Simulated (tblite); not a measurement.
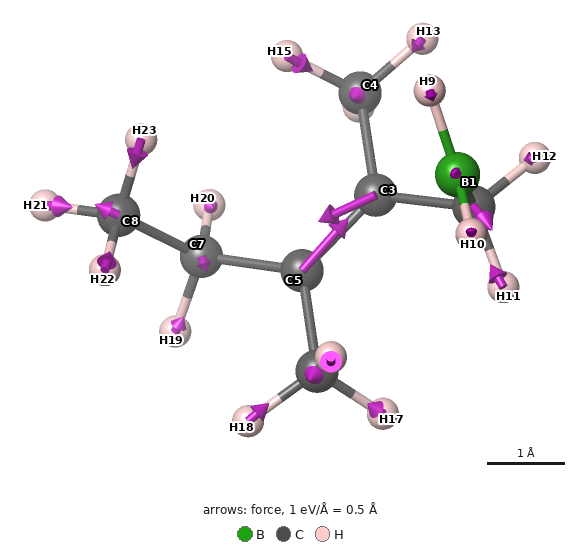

Starting geometry of C7H15B with the computed forces as purple arrows. A ball-and-stick model, seen at a tilt.

Theory: GFN2-xTB geometry optimisation, gas phase (tblite). 

> Is this structure relaxed? If not, where do the atoms go?

It isn't relaxed: the largest force vector, on a C atom, is 1.84 eV/Å. The final displacements have little in common with the starting forces (cosine between the two patterns 0.12). An H atom moves most after the best rigid fit: 1.02 Å. By element the largest moves are H 1.02 Å, B 0.40 Å, C 0.12 Å. Among the contacts that change: B–C 2.554 → 2.177 Å, C–H 1.124 → 1.085 Å, B–C 1.600 → 1.564 Å, C–C 1.375 → 1.342 Å. Among the angles between lasting bonds that change: B–C–C 110.8° → 90.0°, B–C–H 107.6° → 117.3°, B–C–H 109.1° → 117.8°. Among other motions, groups turn about B–C by about 25°, C–C by about 20°. The energy falls by 0.254 eV in 164 geometry steps. The run took 1.6 s on 1 thread of Intel(R) Xeon(R) Processor @ 2.70GHz, on a shared host.
